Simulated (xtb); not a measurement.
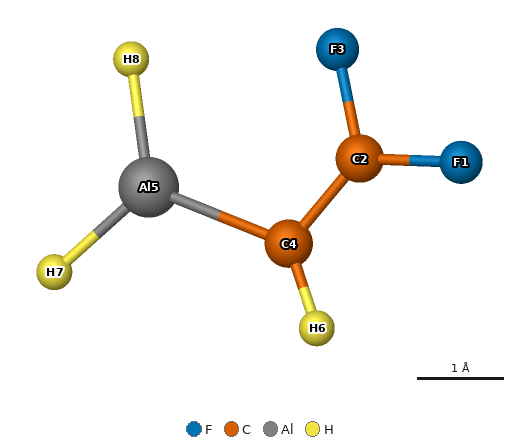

*The structure as given in the input (ball-and-stick view, seen at a tilt; atoms are numbered from 1 in the order of the input). Sticks mark near contacts.*

Bond lengths as drawn: Al–C 1.99 Å, Al–H 1.54 Å, C–C 1.32 Å, C–F 1.33 to 1.34 Å and C–H 1.09 Å.

## Run report: C₂H₃AlF₂, geometry relaxation (part 1 of 2)

- system: C₂H₃AlF₂
- method: GFN2-xTB (xtb 6.7.1)

The geometry comes from this level: GFN2-xTB.

The input (coord):
```
$coord
      2.472328688848     -0.782970225216      4.169472824113  f
      1.182552814268     -0.695627083736      2.012199274763  c
      0.687104418914     -3.064285397387      1.285108251052  f
      0.450548502633      1.300433929922      0.704773358179  c
     -1.423870840383      0.294664994613     -2.397571123358  al
      0.970393262257      3.120977181126      1.497154419496  h
     -2.450237790451      2.325289099091     -4.200294257206  h
     -1.888819056086     -2.498463601151     -3.070842747039  h
$end
```

File .CHRG:
```
0
```

File .UHF:
```
0
```

Hardware: 1 thread of Intel Xeon @ 2.70GHz, 189 GiB of memory available, shared host.

Command:
```bash
xtb coord --gfn 2 --opt vtight > out.txt 2> xtb.err
```

Output:
```
* xtb version 6.7.1
   ID    Z sym.   atoms
    1    9 f      1, 3
    2    6 c      2, 4
    3   13 al     5
    4    1 h      6-8

           -------------------------------------------------
          |                Calculation Setup                |
           -------------------------------------------------

          program call               : xtb coord --gfn 2 --opt vtight
          coordinate file            : coord
          omp threads                :                     1

           -------------------------------------------------
          |                 G F N 2 - x T B                 |
           -------------------------------------------------

      * Hamiltonian:
        H0-scaling (s, p, d)           1.850000    2.230000    2.230000
        zeta-weighting                 0.500000
      * Dispersion:
        s8                             2.700000
        a1                             0.520000
        a2                             5.000000
        s9                             5.000000
      * Repulsion:
        kExp                           1.500000    1.000000
        rExp                           1.000000
      * Coulomb:
        alpha                          2.000000
        third order                    shell-resolved
        anisotropic                    true
        a3                             3.000000
        a5                             4.000000
        cn-shift                       1.200000
        cn-exp                         4.000000
        max-rad                        5.000000

          ...................................................
          :                      SETUP                      :
          :.................................................:
          :  # basis functions                  29          :
          :  # atomic orbitals                  28          :
          :  # shells                           14          :
          :  # electrons                        28          :
          :  max. iterations                   250          :
          :  Hamiltonian                  GFN2-xTB          :
          :  restarted?                      false          :
          :  GBSA solvation                  false          :
          :  PC potential                    false          :
          :  electronic temp.          300.0000000     K    :
          :  accuracy                    1.0000000          :
          :  -> integral cutoff          0.2500000E+02      :
          :  -> integral neglect         0.1000000E-07      :
          :  -> SCF convergence          0.1000000E-05 Eh   :
          :  -> wf. convergence          0.1000000E-03 e    :
          :  Broyden damping             0.4000000          :
          :  net charge                          0          :
          :  unpaired electrons                  0          :
          ...................................................

 iter      E             dE          RMSdq      gap      omega  full diag
   1    -16.2690826 -0.162691E+02  0.199E+01    3.74       0.0  T
   2    -16.3590830 -0.900004E-01  0.128E+01    4.13       1.0  T
   3    -16.2862603  0.728227E-01  0.685E+00    4.72       1.0  T
   4    -16.4050414 -0.118781E+00  0.155E+00    4.00       1.0  T
   5    -16.4192004 -0.141590E-01  0.105E+00    4.08       1.0  T
   6    -16.4202730 -0.107260E-02  0.441E-01    4.20       1.0  T
   7    -16.4203712 -0.982382E-04  0.135E-01    4.23       1.0  T
   8    -16.4204052 -0.339902E-04  0.236E-02    4.24       1.5  T
   9    -16.4204053 -0.143102E-06  0.731E-03    4.24       4.8  T
  10    -16.4204055 -0.145410E-06  0.980E-04    4.24      36.1  T
  11    -16.4204055 -0.124324E-08  0.592E-04    4.24      59.7  T

   *** convergence criteria satisfied after 11 iterations ***

         #    Occupation            Energy/Eh            Energy/eV
      -------------------------------------------------------------
         1        2.0000           -0.8637199             -23.5030
       ...           ...                  ...                  ...
         8        2.0000           -0.5340001             -14.5309
         9        2.0000           -0.5296353             -14.4121
        10        2.0000           -0.5165594             -14.0563
        11        2.0000           -0.5021882             -13.6652
        12        2.0000           -0.4400833             -11.9753
        13        2.0000           -0.4293258             -11.6825
        14        2.0000           -0.4213578             -11.4657 (HOMO)
        15                         -0.2654239              -7.2226 (LUMO)
        16                         -0.2332916              -6.3482
        17                         -0.2119782              -5.7682
        18                         -0.1900881              -5.1726
        19                         -0.1505875              -4.0977
       ...                                ...                  ...
        28                          1.0509976              28.5991
      -------------------------------------------------------------
                  HL-Gap            0.1559339 Eh            4.2432 eV
             Fermi-level           -0.3433908 Eh           -9.3441 eV

 SCC (total)                   0 d,  0 h,  0 min,  0.006 sec
 SCC setup                      ...        0 min,  0.000 sec (  1.571%)
 Dispersion                     ...        0 min,  0.000 sec (  1.036%)
 classical contributions        ...        0 min,  0.000 sec (  0.231%)
 integral evaluation            ...        0 min,  0.001 sec ( 15.043%)
 iterations                     ...        0 min,  0.003 sec ( 53.991%)
 molecular gradient             ...        0 min,  0.002 sec ( 26.159%)
 printout                       ...        0 min,  0.000 sec (  1.797%)

         :::::::::::::::::::::::::::::::::::::::::::::::::::::
         ::                     SUMMARY                     ::
         :::::::::::::::::::::::::::::::::::::::::::::::::::::
         :: total energy             -16.304904985396 Eh    ::
         :: gradient norm              0.000650616911 Eh/a0 ::
         :: HOMO-LUMO gap              4.243176299319 eV    ::
         ::.................................................::
         :: SCC energy               -16.420404607681 Eh    ::
         :: -> isotropic ES            0.045418974695 Eh    ::
         :: -> anisotropic ES          0.005836506482 Eh    ::
         :: -> anisotropic XC         -0.014208534171 Eh    ::
         :: -> dispersion             -0.003841903069 Eh    ::
         :: repulsion energy           0.115499622285 Eh    ::
         :: add. restraining           0.000000000000 Eh    ::
         :: total charge              -0.000000000000 e     ::
         :::::::::::::::::::::::::::::::::::::::::::::::::::::

      -----------------------------------------------------------
     |                   =====================                   |
     |                        A N C O P T                        |
     |                   =====================                   |
     |               Approximate Normal Coordinate               |
     |                Rational Function Optimizer                |
      -----------------------------------------------------------
      -----------------------------------------------------------
     |                   =====================                   |
     |                        A N C O P T                        |
     |                   =====================                   |
     |               Approximate Normal Coordinate               |
     |                Rational Function Optimizer                |
      -----------------------------------------------------------

          ...................................................
          :                      SETUP                      :
          :.................................................:
          :   optimization level         verytight          :
          :   max. optcycles                   200          :
          :   ANC micro-cycles                  20          :
          :   degrees of freedom                18          :
          :.................................................:
          :   RF solver                   davidson          :
          :   write xtbopt.log                true          :
          :   linear?                        false          :
          :   energy convergence         0.1000000E-06 Eh   :
          :   grad. convergence          0.2000000E-03 Eh/α :
          :   maxmium RF displ.          1.0000000          :
          :   Hlow (freq-cutoff)         0.1000000E-01      :
          :   Hmax (freq-cutoff)         5.0000000          :
          :   S6 in model hess.         20.0000000          :
          ...................................................

generating ANC from exact Hessian ...
Using Lindh-Hessian (1995)
 Shifting diagonal of input Hessian by    8.8481103647975751E-003
 Lowest  eigenvalues of input Hessian
    0.000000    0.000000    0.000000    0.000000    0.000000    0.000000
    0.010000    0.011374    0.014143    0.018486    0.020695    0.028195
    0.043253    0.098615    0.102831    0.134820    0.251821    0.336736
 Highest eigenvalues
    0.427904    0.464934    0.846556    1.087115    1.880236    2.107492

........................................................................
.............................. CYCLE    1 ..............................
........................................................................

 iter      E             dE          RMSdq      gap      omega  full diag
   1    -16.4204055 -0.164204E+02  0.708E-05    4.24       0.0  T
   2    -16.4204055 -0.710543E-11  0.572E-05    4.24     617.8  T
   3    -16.4204055 -0.515143E-11  0.275E-05    4.24    1287.7  T
     SCC iter.                  ...        0 min,  0.001 sec
     gradient                   ...        0 min,  0.001 sec
 * total energy  :   -16.3049050 Eh     change       -0.5606253E-09 Eh
   gradient norm :     0.0006497 Eh/α   predicted     0.0000000E+00 (-100.00%)
   displ. norm   :     0.0074301 α      lambda       -0.6260960E-06
   maximum displ.:     0.0058194 α      in ANC's #3, #2, #5, ...

........................................................................
.............................. CYCLE    2 ..............................
........................................................................

 iter      E             dE          RMSdq      gap      omega  full diag
   1    -16.4204931 -0.164205E+02  0.356E-02    4.24       0.0  T
   2    -16.4204934 -0.313967E-06  0.201E-02    4.24       1.8  T
   3    -16.4204934  0.254251E-07  0.834E-03    4.24       4.2  T
   4    -16.4204933  0.675417E-07  0.423E-03    4.24       8.4  T
   5    -16.4204934 -0.107243E-06  0.478E-04    4.24      73.9  T
   6    -16.4204934 -0.534328E-10  0.200E-04    4.24     176.9  T
     SCC iter.                  ...        0 min,  0.001 sec
     gradient                   ...        0 min,  0.002 sec
 * total energy  :   -16.3049053 Eh     change       -0.2992294E-06 Eh
   gradient norm :     0.0003675 Eh/α   predicted    -0.3115495E-06 (   4.12%)
   displ. norm   :     0.0152736 α      lambda       -0.1283472E-05
   maximum displ.:     0.0120219 α      in ANC's #3, #4, #6, ...

........................................................................
.............................. CYCLE    3 ..............................
........................................................................

 iter      E             dE          RMSdq      gap      omega  full diag
   1    -16.4206462 -0.164206E+02  0.448E-02    4.25       0.0  T
   2    -16.4206480 -0.182874E-05  0.145E-02    4.25       2.4  T
   3    -16.4206480 -0.172910E-07  0.787E-03    4.25       4.5  T
   4    -16.4206479  0.914818E-07  0.540E-03    4.25       6.5  T
   5    -16.4206481 -0.127593E-06  0.127E-03    4.25      27.9  T
   6    -16.4206481 -0.492886E-09  0.820E-04    4.25      43.1  T
   7    -16.4206481 -0.228695E-09  0.165E-04    4.25     214.9  T
     SCC iter.                  ...        0 min,  0.001 sec
     gradient                   ...        0 min,  0.002 sec
 * total energy  :   -16.3049038 Eh     change        0.1474457E-05 Eh
   gradient norm :     0.0008124 Eh/α   predicted    -0.6421289E-06 (-143.55%)
   displ. norm   :     0.0108397 α      lambda       -0.2542975E-05
   maximum displ.:     0.0088603 α      in ANC's #3, #4, #5, ...

........................................................................
.............................. CYCLE    4 ..............................
........................................................................

 iter      E             dE          RMSdq      gap      omega  full diag
   1    -16.4204905 -0.164205E+02  0.388E-02    4.25       0.0  T
   2    -16.4204914 -0.874277E-06  0.191E-02    4.25       1.8  T
   3    -16.4204914  0.182924E-07  0.975E-03    4.25       3.6  T
   4    -16.4204912  0.101012E-06  0.729E-03    4.25       4.8  T
   5    -16.4204914 -0.158772E-06  0.119E-03    4.25      29.7  T
   6    -16.4204914 -0.887233E-09  0.573E-04    4.25      61.7  T
   7    -16.4204914 -0.341444E-09  0.128E-04    4.25     276.8  T
     SCC iter.                  ...        0 min,  0.001 sec
     gradient                   ...        0 min,  0.002 sec
 * total energy  :   -16.3049057 Eh     change       -0.1860901E-05 Eh
   gradient norm :     0.0001181 Eh/α   predicted    -0.1270822E-05 ( -31.71%)
   displ. norm   :     0.0023278 α      lambda       -0.1136476E-06
   maximum displ.:     0.0015213 α      in ANC's #7, #5, #1, ...

........................................................................
.............................. CYCLE    5 ..............................
........................................................................

 iter      E             dE          RMSdq      gap      omega  full diag
   1    -16.4204732 -0.164205E+02  0.134E-02    4.24       0.0  T
   2    -16.4204732 -0.131994E-07  0.990E-03    4.24       3.6  T
   3    -16.4204732  0.500001E-08  0.198E-03    4.24      17.9  T
   4    -16.4204732 -0.656599E-08  0.116E-03    4.24      30.4  T
   5    -16.4204732 -0.575952E-09  0.170E-04    4.24     207.7  T
   6    -16.4204732  0.554223E-12  0.874E-05    4.24     404.3  T
     SCC iter.                  ...        0 min,  0.001 sec
     gradient                   ...        0 min,  0.002 sec
 * total energy  :   -16.3049056 Eh     change        0.2420206E-07 Eh
   gradient norm :     0.0001260 Eh/α   predicted    -0.5543707E-07 (-329.06%)
   displ. norm   :     0.0016242 α      lambda       -0.9565038E-07
   maximum displ.:     0.0010797 α      in ANC's #7, #3, #4, ...

........................................................................
.............................. CYCLE    6 ..............................
........................................................................
```

Time and hardware: the xtb run behind this (8 atoms in its input) needed 0.07 s (wall time) on one thread of Intel Xeon at 2.7 GHz. The machine was shared, so the time is rough.
